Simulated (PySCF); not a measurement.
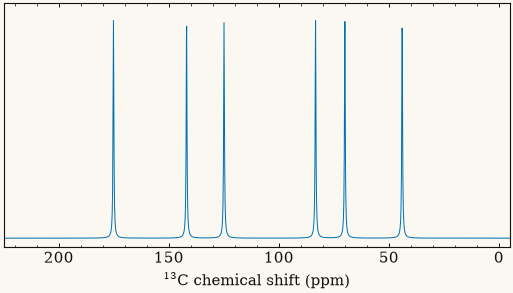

GIAO shifts, PBE0/pcSseg-1 in PySCF 2.14.0, at a GFN2-xTB geometry (no frequency check), against TMS for ¹³C computed at the same level. Gas phase, fully decoupled, line heights follow the number of nuclei, widths are arbitrary (no quadrupolar broadening); values of one conformer, averaged over methyl-type rotors and exact or near symmetry; other conformers aren't averaged in.

Which molecule was computed?
A. C₆H₈O₃, SMILES C=C[C@@H]1OC[C@@H]1C(=O)O
B. C₄H₈OSe, SMILES COCC(C)=[Se]
C. C₈H₉N, SMILES C=Nc1cccc(C)c1
D. C₅H₈F₂O, SMILES F[C@@H]1CCCO[C@@H]1F

Answer. Option A. Its ¹³C signals: 175.1 (1 C), 141.9 (1 C), 124.9 (1 C), 83.3 (1 C), 70.0 (1 C), 44.0 (1 C) ppm.

Caveats: the tight-binding geometry is rougher than a DFT one and adds to the error.

Time and hardware: 4 timed runs behind this (PBE0/pcSseg-1 NMR shielding; inputs of 14 to 18 atoms) took 27 to 43 s of wall time each, on one thread of various Arm Neoverse and Intel Xeon processors. The hosts were shared with other jobs.
